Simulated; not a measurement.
**ReTe2 (1T sheet): how robust is the cRPA U?**

Aim: hold the target of a cRPA run on ReTe2 (1T sheet) and move one thing at a time.

Program: an electronic-structure code. Level of theory: constrained RPA on PBEsol, plane waves, PAW. Results are calculated unless marked as measured.

## (1) Set-up

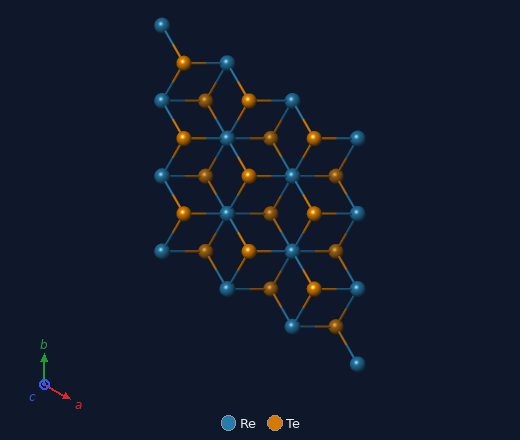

Start, viewed from above; rhenium blue, tellurium orange. 3×3×1 cells are drawn. Some periodic images of atoms are drawn too.

The cell holds 3 atoms: 1 Re and 2 Te. Cell: a = 3.757 Å, b = 3.757 Å, c = 30.489 Å, α = 90.0°, β = 90.0°, γ = 120.0°. Vacuum lies along c.

The structure was relaxed with PBEsol. The structure was generated from a model, not taken from a measurement. The runs that relaxed it are not among those shown. The program's search for lower electronic states was switched off, so nothing shows that the state found is the lowest. Spin-orbit coupling is left out unless a step names it. The default PAW set here is soft_2. Its files were made with PBE. The Coulomb interaction is cut off across the vacuum.

## (2) Base: Re t2g + anion p, bands v8 to c1, 6×6×1 mesh, medium accuracy

Constrained RPA screens the interaction with every transition except those inside the target bands, which a later many-body model would treat itself.

input.yaml

```yaml
crystal:
  lattice:
    - [0.0, 2.65677232, 2.65677232]
    - [2.65677232, -2.65677232, 0.0]
    - [17.60259385, 17.60259385, -17.60259385]
  atoms:
    - { symbol: Re, position: [0.0, 0.0, 0.3172382753] }
    - { symbol: Te, position: [0.3333333333, 0.6666666667, 0.3684277619] }
    - { symbol: Te, position: [0.6666666667, 0.3333333333, 0.2660487887] }
  periodic: [true, true, false]
kpoints:
  mp_grid: { grid: [6, 6, 1] }
hamiltonian:
  xc: pbesol
scf:
  occupations: { method: gaussian, width: 0.08 }
  n_extra_bands: 19
  max_iter: 150
  lower_state_search: "off"
output:
  crpa:
    kmesh: [6, 6, 1]
    target_bands: [v8, c1]
    projections:
      - { species: Re, l: d, shell: 5, orbitals: [dxz, dyz, dxy] }
      - { species: Te, l: p, shell: 5 }
  local_orbitals:
    kmesh: [12, 12, 1]
    orbitals:
      - { species: Re, l: d, shell: 5, orbitals: [dxz, dyz, dxy] }
      - { species: Te, l: p, shell: 5 }
    window: { bands: [v8, c1] }
    seedname: lo
```

The run is started by

```console
> dft run input.yaml --threads 8 --pin off --max-ram 14745MiB --backend cpu --events-out ev --progress --plain --runs-dir out
```

Numbers of over 12 decimals in the logs are rounded to 6 here.

What it wrote:

```text
scf.n_extra_bands = 19 over 24 filled bands (N_el = 47.0): the run solves 43 bands
Engine: dft, aarch64-unknown-linux-gnu
Pseudopotentials: kind: paw
Pseudopotential: Re, paw, valence charge 15, recommended cutoff 420 eV (normal), Re.paw
Pseudopotential: Te, paw, valence charge 16, recommended cutoff 420 eV (normal), Te.paw
Functional definition: PBEsol
  exchange = pbesol_x
  correlation = pbesol_c
Crystal: 3 atoms, lattice volume = 372.741 Å³
Basis set: ecut = 420 eV, 7349 PW (Γ)
Bands: 43, of which v1, the nominal top of the filled ones, is band 24 counted from 1 (23 counted from 0)
Symmetry: 12 space group operations
Space group: P-3m1 (ITA 164), of the structure as read, at distance tolerance 7.2e-5 Å
k-points: 7 of 36
Non-local potential: Re, projectors of the file, l = 0: 3, l = 1: 2, l = 2: 2, l = 3: 1
Non-local potential: Te, projectors of the file, l = 0: 2, l = 1: 2, l = 2: 2, l = 3: 2
PAW form: soft (Blöchl's): semilocal exchange-correlation on the pseudo side does not see the compensation charge
PAW frozen core: Re, regenerated for the run's functional, and the local potential with it (the file was generated under x = pbe(κ = 0.804, μ = 0.219515), c = pbe(β = 0.066725))
PAW frozen core: Te, regenerated for the run's functional, and the local potential with it (the file was generated under x = pbe(κ = 0.804, μ = 0.219515), c = pbe(β = 0.066725))
PAW one-centre angular grid: Re, 590 points (default); XC on 64 Gauss nodes
PAW one-centre angular grid: Te, 590 points (default); XC on 64 Gauss nodes
Initial density: superposition of atomic densities (neutral atoms: chi_scale 0, normalization atom), corrected by the library's trained network
Initial wavefunctions: pseudopotential atomic-orbital guess
Functional: x = pbesol(κ = 0.804, μ = 0.123457), c = pbesol(β = 0.046)
SCF iter   1: F=—  HF=-24539.122180 eV  |F-HF|=—  |Δ(HF+E_count)|=         —  Δρ=4.93e-3  dr2=1.90e-1  ethr=1.77e-3  ⟨swp⟩=12.1  Hψ=2217  notcnv=0  defer=65
preconditioner: auto → LDOS  [insulator: Δε(μ)=0.293 eV  Ē_g=11.662 eV  σ=0.080 eV  W_gap=0.99  n_scr=24 (ndim 8)  ℏωp=8.4 eV  f_vac=0.763  D(μ)=0.18/eV (n_scr^D=2)  ε∞_Penn≈1.5  β→1.0]
SCF iter   2: F=—  HF=-24539.098333 eV  |F-HF|=—  |Δ(HF+E_count)|=   2.38e-2  Δρ=1.72e-3  dr2=4.22e-2  ethr=4.04e-4  ⟨swp⟩=3.4  Hψ=529  notcnv=0  defer=86
SCF iter   3: F=—  HF=-24539.092668 eV  |F-HF|=—  |Δ(HF+E_count)|=   5.67e-3  Δρ=7.02e-4  dr2=6.57e-3  ethr=8.97e-5  ⟨swp⟩=3.7  Hψ=471  notcnv=0  defer=86
SCF iter   4: F=—  HF=-24539.091667 eV  |F-HF|=—  |Δ(HF+E_count)|=   1.00e-3  Δρ=1.59e-4  dr2=2.51e-4  ethr=1.40e-5  ⟨swp⟩=3.4  Hψ=404  notcnv=0  defer=86
SCF iter   5: F=—  HF=-24539.091639 eV  |F-HF|=—  |Δ(HF+E_count)|=   2.79e-5  Δρ=3.47e-5  dr2=8.96e-6  ethr=5.33e-7  ⟨swp⟩=2.3  Hψ=309  notcnv=0  defer=86
[...]
Harris-Foulkes:  -24539.091643 eV  (|F-HF|=8.93e-9)
Internal energy: -24539.089239 eV  (E = F + TS)
E sigma→0 (E₀):  -24539.090441 eV
Entropy (-TS):   -0.002405 eV (-0.802 meV/atom)
Fermi energy:    -4.159200 eV
--- Per-component energies (eV) ---
  E_band       = -1448.215589
  E_kinetic    = 903.593356
  E_local      = -101982.566388  (includes V_loc(G=0)·N_el)
  E_nonlocal   = -560.513890
  E_hartree    = 50805.281091
  E_xc         = -646.623211
  E_vxc        = -510.780840  (∫ρ·V_xc dr)
  E_paw        = -17702.445305  (= ΣΔE_a)
  E_vpaw       = -908.528115  (= ΣTr[D̂ρ^β])
  E_aug_tail   = -0.000406  (compensation charges beyond the density's cutoff)
  E_ewald      = 44643.202623
  E_core_change = 0.982892  (= ΣΔE_core)
  E_smearing   = -0.002405  (= −TS)
  E_closure    = 0.000000  (closes the sum)
  Σ components = -24539.091643   (vs F -24539.091643, Δ=0.00e0)
--- Band table (eV; the first three rows and the last of 7) ---
  k-point 0: bands = [... 20 lower, -5.6071, -5.6071, -4.9375, -4.0234, -4.0234, -0.6523, -0.5754, -0.5754, ... 15 higher]
  k-point 1: bands = [... 20 lower, -6.1132, -5.5530, -5.3684, -3.8246, -3.6922, -2.0826, -1.0432, -0.1126, ... 15 higher]
  k-point 2: bands = [... 20 lower, -6.2774, -6.2605, -5.6959, -4.0261, -3.8159, -1.7123, -1.0548, -0.4582, ... 15 higher]
  k-point 6: bands = [... 20 lower, -7.3769, -7.3769, -5.0109, -4.0040, -4.0040, -1.9774, -1.9774, 0.1360, ... 15 higher]
  the weakly bound empty levels are not read free of the cell's end (no_gap_told)
--- cRPA (band scheme, projected local orbitals): target bands 17..25 (1-based), 9 Wannier function(s), 6×6×1 mesh, 50 bands' worth read of 55 solved, ecut_chi 136.0 eV, v(q+G=0) probe_charge, pair densities all_electron ---
  bands read: the sum over 50 bands ends inside a degenerate multiplet in 1 slot, whose members it reads at an even weight; the widest, k=0: bands 50 to 51 (counted from 1) at 1/2 each
  χ-basis size per q: N_G = 1322..1413
  window electrons = 15.0000, filled by tetrahedron_uncorrected; constrained ε̄⁻¹(q = 0, 0) head = 0.615196; min gauge Gram eig = 0.3011
  Kanamori averages over each shell's own Wannier functions (sites counted from 0, functions from 1):
  Each shell's averages of U are screened by what lies outside the whole window alone: parameters of one model of all the shells.
    Site 0, 5D, 3 of 5 d orbitals (Wannier functions 1, 2, 3; wannier90's mr 2, 3, 5):
      screened: U = 3.4625 eV, U' = 2.7327 eV, J = 0.3463 eV
      screened, to within: U = 7.3e-3 eV, U' = 7.3e-3 eV, J = 5.6e-4 eV
      bare: V = 12.3396 eV, V' = 11.3106 eV, J = 0.4929 eV
    Site 1, 5P, 3 of 3 p orbitals (Wannier functions 4, 5, 6; wannier90's mr 1, 2, 3):
      screened: U = 3.4354 eV, U' = 2.6296 eV, J = 0.2509 eV
      screened, to within: U = 8.7e-3 eV, U' = 8.7e-3 eV, J = 8.5e-4 eV
      bare: V = 9.4564 eV, V' = 7.8528 eV, J = 0.4424 eV
    Site 2, 5P, 3 of 3 p orbitals (Wannier functions 7, 8, 9; wannier90's mr 1, 2, 3):
      screened: U = 3.4354 eV, U' = 2.6296 eV, J = 0.2509 eV
      screened, to within: U = 8.7e-3 eV, U' = 8.7e-3 eV, J = 8.5e-4 eV
      bare: V = 9.4564 eV, V' = 7.8528 eV, J = 0.4424 eV
  Hermiticity witness max|P − P†| over intra, direct and exchange elements: 1.15e-14 eV (screened), 5.52e-17 eV (bare)
  Reality witness max|Im| over intra, direct and exchange elements: 3.85e-12 eV (screened), 1.40e-11 eV (bare)
[key lines of the parts left out:]
SCF converged after 7 iterations
Free energy (F): -24539.091643 eV
```

Run time: 6.1 min. Hardware: 8 threads of Arm Neoverse V2, shared host; peak memory 3.2 GiB; 46 min of CPU time.

In the SCF lines HF is the Harris–Foulkes energy and dr2 the Hartree energy of the density residual, in eV; the loop may stop once dr2 is under the threshold and the program's other checks hold. Hψ counts applications of the Hamiltonian.

Numbers from this step:

- U: 3.462 eV
- U prime (inter-orbital): 2.733 eV
- J: 0.3463 eV
- bare V: 12.34 eV
- bare J: 0.4929 eV
- stated bound on U: 0.007291 eV
- U over bare V: 0.2806
- electrons in the window: 15.00
- head of the constrained inverse dielectric matrix: 0.6152
- least eigenvalue of the projection's overlap: 0.3011
- target functions: 9
- bands in the sums: 50
- r.m.s. miss of the model bands: 0.001621 eV
- width of the target bands: 7.104 eV
- weight of the projected orbitals in the window: 0.9349

On the Re t2g shell, screening brings the on-site interaction from 12.3 eV down to U = 3.46 eV.

## (3) Changed: 3×3×1 mesh

input.yaml: that of step 2 with these lines changed.

```diff
@@ -21,3 +21,3 @@
   crpa:
-    kmesh: [6, 6, 1]
+    kmesh: [3, 3, 1]
     target_bands: [v8, c1]
@@ -26,8 +26 @@
       - { species: Te, l: p, shell: 5 }
-  local_orbitals:
-    kmesh: [12, 12, 1]
-    orbitals:
-      - { species: Re, l: d, shell: 5, orbitals: [dxz, dyz, dxy] }
-      - { species: Te, l: p, shell: 5 }
-    window: { bands: [v8, c1] }
-    seedname: lo
```

What it wrote:

```text
[...]
Crystal: 3 atoms, lattice volume = 372.741 Å³
Basis set: ecut = 420 eV, 7349 PW (Γ)
Bands: 43, of which v1, the nominal top of the filled ones, is band 24 counted from 1 (23 counted from 0)
Symmetry: 12 space group operations
[...]
k-points: 7 of 36
[...]
SCF iter   1: F=—  HF=-24539.122180 eV  |F-HF|=—  |Δ(HF+E_count)|=         —  Δρ=4.93e-3  dr2=1.90e-1  ethr=1.77e-3  ⟨swp⟩=12.1  Hψ=2217  notcnv=0  defer=65
[...]
SCF iter   7: F=-24539.091643 eV  HF=-24539.091643 eV  |F-HF|=8.93e-9  |Δ(HF+E_count)|=   3.47e-7  Δρ=1.29e-6  dr2=1.32e-8  ethr=2.13e-10  ⟨swp⟩=23.4  Hψ=2506  notcnv=0
SCF 1 converged in 7 iterations: F = -24539.091643 eV  dr2 = 1.32e-8
[...]
NSCF: frozen V_eff on 3 k-points
[...]
cRPA screening: q 1/9
cRPA screening: q 2/9
cRPA screening: q 6/9 (q-point 5)
cRPA screening: q 8/9 (q-point 6)
SCF converged after 7 iterations
[...]
k-point 6: bands = [... 20 lower, -7.3769, -7.3769, -5.0109, -4.0040, -4.0040, -1.9774, -1.9774, 0.1360, ... 15 higher]
  the weakly bound empty levels are not read free of the cell's end (no_gap_told)
[...]
χ-basis size per q: N_G = 1326..1413
[...]
Site 0, 5D, 3 of 5 d orbitals (Wannier functions 1, 2, 3; wannier90's mr 2, 3, 5):
      screened: U = 3.6176 eV, U' = 2.8759 eV, J = 0.3549 eV
      screened, to within: U = 9.1e-3 eV, U' = 9.1e-3 eV, J = 6.8e-4 eV
      bare: V = 12.5064 eV, V' = 11.4710 eV, J = 0.4994 eV
    Site 1, 5P, 3 of 3 p orbitals (Wannier functions 4, 5, 6; wannier90's mr 1, 2, 3):
      screened: U = 3.4607 eV, U' = 2.6569 eV, J = 0.2468 eV
      screened, to within: U = 9.9e-3 eV, U' = 9.9e-3 eV, J = 9.9e-4 eV
      bare: V = 9.5532 eV, V' = 7.9646 eV, J = 0.4366 eV
    Site 2, 5P, 3 of 3 p orbitals (Wannier functions 7, 8, 9; wannier90's mr 1, 2, 3):
      screened: U = 3.4607 eV, U' = 2.6569 eV, J = 0.2468 eV
      screened, to within: U = 9.9e-3 eV, U' = 9.9e-3 eV, J = 9.9e-4 eV
      bare: V = 9.5532 eV, V' = 7.9646 eV, J = 0.4366 eV
[...]
[key lines of the parts left out:]
Free energy (F): -24539.091643 eV
Fermi energy:    -4.159200 eV
```

Run time: 49 s. Hardware: 8 threads; peak memory 3 GiB.

This step gave:

| Property | Result |
| --- | --- |
| U | 3.618 eV |
| U prime (inter-orbital) | 2.876 eV |
| J | 0.3549 eV |
| bare V | 12.51 eV |
| bare J | 0.4994 eV |
| stated bound on U | 0.009056 eV |
| U over bare V | 0.2893 |
| electrons in the window | 15.00 |
| head of the constrained inverse dielectric matrix | 0.5944 |
| least eigenvalue of the projection's overlap | 0.3011 |
| target functions | 9 |
| bands in the sums | 50 |
| width of the target bands | 7.104 eV |
| weight of the projected orbitals in the window | 0.9349 |

On the Re t2g shell, screening brings the on-site interaction from 12.5 eV down to U = 3.62 eV.

## (4) Changed: accuracy high

input.yaml: that of step 3 with these lines changed.

```diff
@@ -21,3 +21,3 @@
   crpa:
-    kmesh: [3, 3, 1]
+    kmesh: [6, 6, 1]
     target_bands: [v8, c1]
@@ -26 +26,2 @@
       - { species: Te, l: p, shell: 5 }
+    accuracy: high
```

What it wrote:

```text
[...]
Crystal: 3 atoms, lattice volume = 372.741 Å³
Basis set: ecut = 420 eV, 7349 PW (Γ)
Bands: 43, of which v1, the nominal top of the filled ones, is band 24 counted from 1 (23 counted from 0)
Symmetry: 12 space group operations
[...]
k-points: 7 of 36
[...]
screened: U = 3.4359 eV, U' = 2.6299 eV, J = 0.2509 eV
      screened, to within: U = 5.9e-4 eV, U' = 5.9e-4 eV, J = 5.0e-5 eV
      bare: V = 9.4564 eV, V' = 7.8528 eV, J = 0.4424 eV
    Site 2, 5P, 3 of 3 p orbitals (Wannier functions 7, 8, 9; wannier90's mr 1, 2, 3):
      screened: U = 3.4359 eV, U' = 2.6299 eV, J = 0.2509 eV
      screened, to within: U = 5.9e-4 eV, U' = 5.9e-4 eV, J = 5.0e-5 eV
      bare: V = 9.4564 eV, V' = 7.8528 eV, J = 0.4424 eV
[...]
[key lines of the parts left out:]
SCF converged after 7 iterations
Free energy (F): -24539.091643 eV
Fermi energy:    -4.159200 eV
```

Elapsed: 11 min, on 8 threads; peak memory 3.5 GiB; 84 min of CPU time.

This step gave:

- U: 3.463 eV
- U prime (inter-orbital): 2.733 eV
- J: 0.3464 eV
- bare V: 12.34 eV
- bare J: 0.4929 eV
- stated bound on U: 5.60e-4 eV
- U over bare V: 0.2806
- electrons in the window: 15.00
- head of the constrained inverse dielectric matrix: 0.6152
- least eigenvalue of the projection's overlap: 0.3011
- target functions: 9
- bands in the sums: 50
- width of the target bands: 7.104 eV
- weight of the projected orbitals in the window: 0.9349

On the Re t2g shell, screening brings the on-site interaction from 12.3 eV down to U = 3.46 eV.

## (5) Changed: sums over states on smooth products

input.yaml: that of step 4 with these lines changed.

```diff
@@ -26,2 +26,5 @@
       - { species: Te, l: p, shell: 5 }
-    accuracy: high
+    accuracy: sum_over_states
+    pair_densities: pseudo
+    n_empty_bands: 48
+    ecut_chi: 136
```

What it wrote:

```text
[...]
Crystal: 3 atoms, lattice volume = 372.741 Å³
Basis set: ecut = 420 eV, 7349 PW (Γ)
Bands: 43, of which v1, the nominal top of the filled ones, is band 24 counted from 1 (23 counted from 0)
Symmetry: 12 space group operations
[...]
k-points: 7 of 36
[...]
screened: U = 3.6090 eV, U' = 2.7388 eV, J = 0.4107 eV
      bare: V = 12.3396 eV, V' = 11.3106 eV, J = 0.4929 eV
    Site 1, 5P, 3 of 3 p orbitals (Wannier functions 4, 5, 6; wannier90's mr 1, 2, 3):
      screened: U = 3.6350 eV, U' = 2.6702 eV, J = 0.2997 eV
      bare: V = 9.4564 eV, V' = 7.8528 eV, J = 0.4424 eV
    Site 2, 5P, 3 of 3 p orbitals (Wannier functions 7, 8, 9; wannier90's mr 1, 2, 3):
      screened: U = 3.6350 eV, U' = 2.6702 eV, J = 0.2997 eV
      bare: V = 9.4564 eV, V' = 7.8528 eV, J = 0.4424 eV
[...]
[key lines of the parts left out:]
SCF converged after 7 iterations
Free energy (F): -24539.091643 eV
Fermi energy:    -4.159200 eV
```

It took 28 s on 8 threads; peak memory 1.1 GiB; 3.3 min of CPU time.

This variant gives U = 3.61 eV against 3.46 eV. It is a finite sum over empty states with no bound on its error and stays out of the table below.

(Continued in part 2 of 2.)

[Paths, hosts, dates, memory and timing lines, banners, echoed tables and standing remarks are left out of the program output.]

[Logs are printed without paths, hosts, clocks, repeated set-up lines and the standing remarks that a program may print on its own settings, such as how far it seeks lower states.]

[Runs of the session that timed out or met a known fault of the program may be left out.]

[Hosts, paths, dates, database ids (printed as entryN), source tags and the programs' standing remarks are cut or masked in the printed files.]
